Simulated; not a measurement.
# A vibronic line shape

A model of a colour centre with displaced harmonic modes; the modes are chosen for illustration and stand for no material. The left panel shows six vibrations and how strongly an electronic transition excites each, the right one the spectrum that follows, at 77 K and 600 K. The transition without any vibration lies at 2.702 eV (dashed).

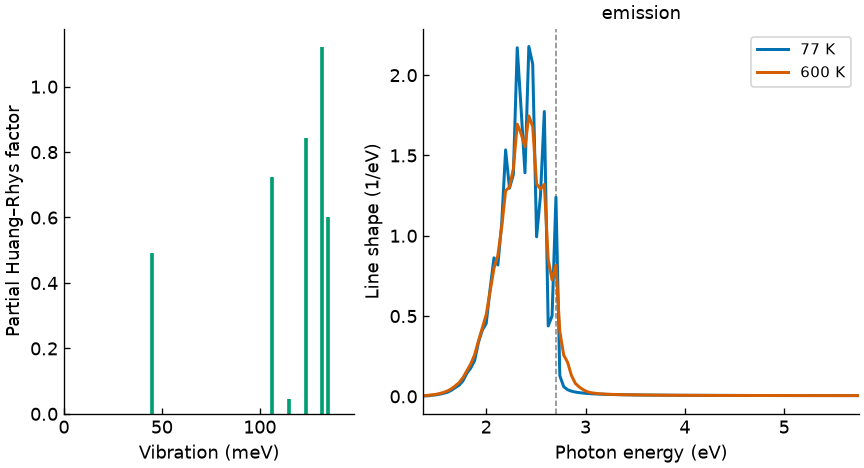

The Huang–Rhys factors add up to 3.82, the mean number of quanta that the transition leaves behind at low temperature. The mode at 131.5 meV carries the largest part of the relaxation energy, which is 0.44 eV in all. At absolute zero the zero-phonon line has a share exp(−3.82) = 0.022 of the line shape, before the factor of the photon energy that emission and absorption add; the rest makes the sideband.

Unless a measurement is named, the values are calculated.

The run (sum-sidebands (post-processing)) took 0.38 s on 1 thread of Arm Neoverse N1, shared host.
